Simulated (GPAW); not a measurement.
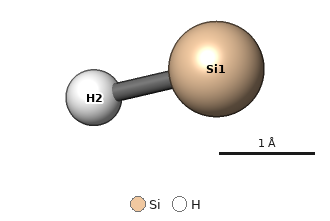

Figure 1. The structure as given in the input (ball-and-stick view, seen at a tilt; atoms are numbered from 1 in the order of the input).

# SiH: property calculation

- system: SiH, multiplicity 2
- method: PBE/real-space grid, UKS, dispersion D4, scalar-relativistic datasets (GPAW 26.7.0)

The run did not end well. The atoms were displaced at random from an optimised geometry.

**Output**
```
gpaw.KohnShamConvergenceError: Did not converge!  See text output for help.
```

This output came from the following input.

**The input (run.py)**
```python
import numpy as np
from ase import Atoms
from ase.calculators.mixing import SumCalculator
from ase.units import Bohr, Debye
from dftd4.ase import DFTD4
from gpaw import GPAW
from gpaw.analyse.hirshfeld import HirshfeldPartitioning
from gpaw.utilities.adjust_cell import adjust_cell

positions_bohr = np.array(
              [[ -0.009868,   0.005826,   0.036865],
               [  0.028695,  -0.007444,   2.879393]])
atoms = Atoms("SiH", positions=positions_bohr * Bohr)
adjust_cell(atoms, 5.0, h=0.2)
atoms.set_initial_magnetic_moments([1.0, 0.0])

calc = GPAW(mode="fd",
            h=0.2,
            xc="PBE",
            occupations={"name": "fermi-dirac", "width": 0.0, "fixmagmom": True},
            maxiter=150,
            symmetry="off",
            legacy_gpaw=True,
            txt="molecule.txt")
atoms.calc = SumCalculator([DFTD4(method="PBE"), calc])

energy = atoms.get_potential_energy()
print(f"Energy                  {energy:.5f} eV")
forces = atoms.get_forces()
print("Forces (eV/Ang)")
for symbol, f in zip(atoms.symbols, forces):
    print(f'{symbol:2} {f[0]:9.4f} {f[1]:9.4f} {f[2]:9.4f}')
dipole = calc.get_dipole_moment(atoms) / Debye
print(f"Dipole = {np.linalg.norm(dipole):.3f} D")
print("Moments:", calc.get_magnetic_moments(atoms).round(3))
hirshfeld = HirshfeldPartitioning(calc)
charges = hirshfeld.get_charges()
volumes = hirshfeld.get_effective_volume_ratios()
for symbol, q, v in zip(atoms.symbols, charges, volumes):
    print(f'{symbol:2} charge {q:7.3f}  volume ratio {v:6.3f}')
```

Launched with:
```bash
python3 run.py
```

**What the run reported**

```json
{"quantity": "outcome", "value": "not converged"}
{"quantity": "hardware", "value": "1 thread of Arm Neoverse V1, 24 GiB of memory available, shared host"}
{"quantity": "wall time", "value": "2.4 min"}
{"quantity": "peak memory", "value": "0.48 GiB"}
```

The run did not converge. Its last values are not results.
